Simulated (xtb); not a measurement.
# GFN1-xTB run of CH5ISn (SMILES [CH3][SnH2][I])

Wanted: a geometry optimisation of CH5ISn. 

The results are computed with xtb 6.7.1 later snapshot.

3 further runs of the same task are left out: 3 set aside as unsound or not needed.

## 1. The system as given

CH5ISn: 8 atoms, total charge 0, spin state singlet. As SMILES, `[CH3][SnH2][I]`. All atoms were displaced at random from a relaxed shape. The run starts from this shape.

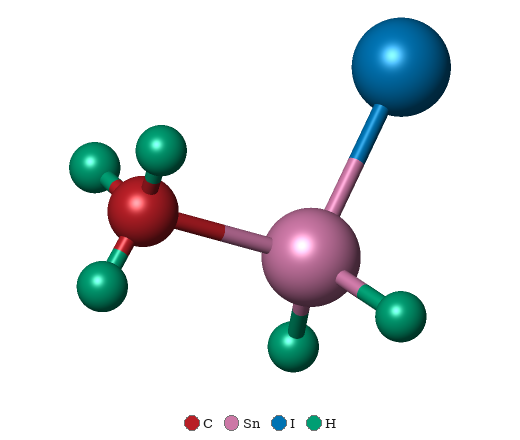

The structure, seen from a chosen angle (carbon red, tin pink, iodine blue, hydrogen teal).

## 2. A structure relaxation at GFN1-xTB

Contents of input.xyz:

```xyz
8
CH5ISn
C     -0.98551000     0.76109000    -0.28455000
Sn     0.55508000    -0.82773000     0.16444000
I      2.74491000     0.40334000     0.96416000
H     -0.51011000     1.41982000    -1.01400000
H     -1.82573000     0.29855000    -0.69487000
H     -1.13206000     1.32242000     0.61952000
H      0.05633000    -1.87081000     1.34519000
H      0.98128000    -1.72870000    -1.24288000
```

Started as:

```console
$ xtb input.xyz -c 0 --gfn 1 -o normal --parallel 1 | tee xtb.out
```

The program printed:

```text
* xtb version 6.7.1
[...]
          :  # basis functions                  34          :
[...]
          :  # electrons                        20          :
[...]
          :  Hamiltonian                  GFN1-xTB          :
[...]
          :  net charge                          0          :
          :  unpaired electrons                  0          :
[...]
   *** convergence criteria satisfied after 12 iterations ***
[...]
   *** GEOMETRY OPTIMIZATION CONVERGED AFTER 9 ITERATIONS ***
[...]
   *** convergence criteria satisfied after 3 iterations ***
[...]
         ::                     SUMMARY                     ::
         :::::::::::::::::::::::::::::::::::::::::::::::::::::
         :: total energy             -11.274260652915 Eh    ::
         :: gradient norm              0.000779954157 Eh/a0 ::
         :: HOMO-LUMO gap              4.667908965961 eV    ::
         ::.................................................::
         :: SCC energy               -11.345939874056 Eh    ::
         :: -> electrostatic           0.000456059024 Eh    ::
         :: repulsion energy           0.074309336399 Eh    ::
         :: dispersion energy         -0.002630115258 Eh    ::
         :: halogen bond corr.         0.000000000000 Eh    ::
         :: add. restraining           0.000000000000 Eh    ::
         :: total charge              -0.000000000000 e     ::
         :::::::::::::::::::::::::::::::::::::::::::::::::::::
[...]
        10        2.0000           -0.4142079             -11.2712 (HOMO)
        11                         -0.2426654              -6.6033 (LUMO)
[...]
     #   Z sym  total        # sym  WBO       # sym  WBO       # sym  WBO
 ---------------------------------------------------------------------------
     1   6      3.996 --     6      0.996     4      0.996     5      0.995
                             2      0.653     3      0.125     8      0.115
                             7      0.115
     2  50      3.025 --     3      0.968     7      0.706     8      0.706
                             1      0.653
     3  53      1.274 --     2      0.968     1      0.125
     4   1      1.001 --     1      0.996
     5   1      1.000 --     1      0.995
     6   1      1.001 --     1      0.996
     7   1      1.003 --     2      0.706     1      0.115
     8   1      1.003 --     2      0.706     1      0.115
 ---------------------------------------------------------------------------
[...]
          | TOTAL ENERGY              -11.274260652915 Eh   |
          | GRADIENT NORM               0.000779954157 Eh/α |
          | HOMO-LUMO GAP               4.667908965961 eV   |
           -------------------------------------------------
[...]
```

Standard error:

```text
normal termination of xtb
```

It also wrote xtbopt.xyz:

```text
8
 energy: -11.274260652915 gnorm: 0.000779954157 xtb: 6.7.1
C           -0.91867324673080        0.73052878809349       -0.29173494935214
Sn           0.57320936473648       -0.76001539697123        0.14596636155426
I            2.84531492758946        0.36153908699276        1.00998389909105
H           -0.55646024744070        1.42434703014471       -1.04123917464411
H           -1.80700217584439        0.23704624735850       -0.66775242566878
H           -1.17512840992507        1.28320166004355        0.60390942927965
H            0.01582320415600       -1.82420607986899        1.31766850481175
H            0.90710658345902       -1.67446133579278       -1.21979164507167
```

It took 0.059 s on 1 thread of Arm Neoverse V2, shared host.

Step by step:

```csv
step,energy from the first frame kept (eV)
0,0.0000
1,0.2202
2,-0.1255
3,-0.1030
4,-0.1556
5,-0.1560
6,-0.1574
7,-0.1576
8,-0.1577
```

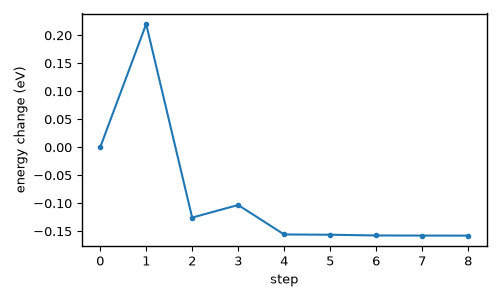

Energy along the run.

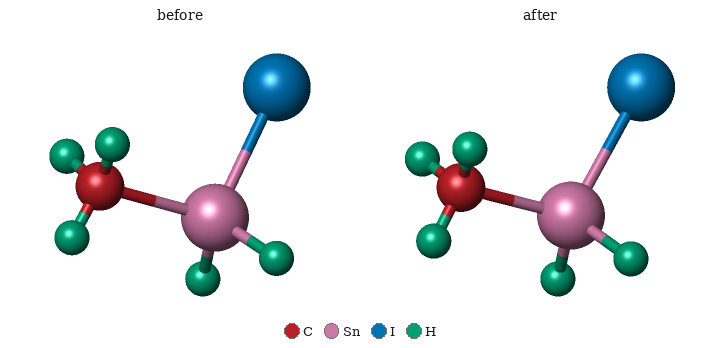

Before and after, at one scale.

After the run. Bond lengths: C1–Sn2 2.154 Å, Sn2–I3 2.677 Å, C1–H4 1.084 Å, C1–H5 1.084 Å, C1–H6 1.083 Å, Sn2–H7 1.678 Å, Sn2–H8 1.677 Å. Some angles: C1–Sn2–I3 111.3°, C1–Sn2–H7 110.5°, C1–Sn2–H8 110.5°, I3–Sn2–H7 108.8°, I3–Sn2–H8 108.8°, Sn2–C1–H4 110.6°, Sn2–C1–H5 108.9°, Sn2–C1–H6 110.4°, H7–Sn2–H8 106.8°, H4–C1–H5 109.0°.

## 3. Results

Level: GFN1-xTB.

| quantity | value |
| --- | --- |
| total energy at the end | -11.27426 Eh |
| dipole moment | 1.51 D |
| HOMO energy | -11.27 eV |
| LUMO energy | -6.60 eV |
| HOMO–LUMO gap | 4.67 eV |
| dispersion energy | -6.91 kJ/mol |

What this shows: At the final geometry: Bond lengths: C1–Sn2 2.154 Å, Sn2–I3 2.677 Å, C1–H4 1.084 Å, C1–H5 1.084 Å, C1–H6 1.083 Å, Sn2–H7 1.678 Å, Sn2–H8 1.677 Å. Some angles: C1–Sn2–I3 111.3°, C1–Sn2–H7 110.5°, C1–Sn2–H8 110.5°, I3–Sn2–H7 108.8°, I3–Sn2–H8 108.8°, Sn2–C1–H4 110.6°, Sn2–C1–H5 108.9°, Sn2–C1–H6 110.4°, H7–Sn2–H8 106.8°, H4–C1–H5 109.0°. The optimisation took 9 steps and changed the energy by -0.158 eV. Mulliken charges run from -0.13 on C1 to +0.05 on Sn2.
